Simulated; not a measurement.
# 1T-CdCl₂ bilayer: electron bands

1T-CdCl₂ bilayer, with a = 3.851 Å in the plane. The plot shows bands calculated with the PBE functional (a plane-wave cutoff of 420 eV and 12 × 12 × 1 k-points). Zero is the top of the valence band.

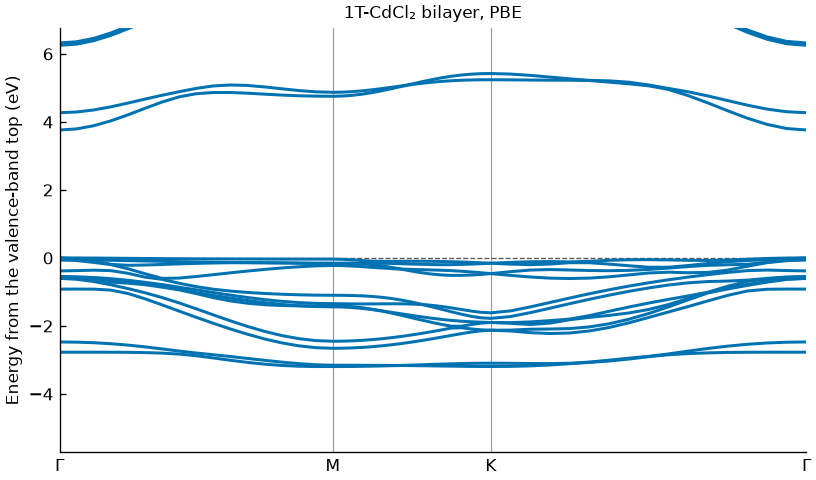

Both band edges lie at Γ on this path. The gap is 3.76 eV and direct on this path, to within 0.01 eV. The uppermost set of filled bands, 12 in number, spans 3.2 eV on these lines. PBE as a rule gives too small a gap, so the measured one is probably larger. Spin–orbit coupling isn't included.

Run time: 17 s on 4 threads of AMD EPYC 7R13 (Zen 3), shared host (SCF, bands and DOS, PBE-D3(BJ), CdCl2, 6 atoms, k-mesh 12×12×1, cutoff 420 eV).
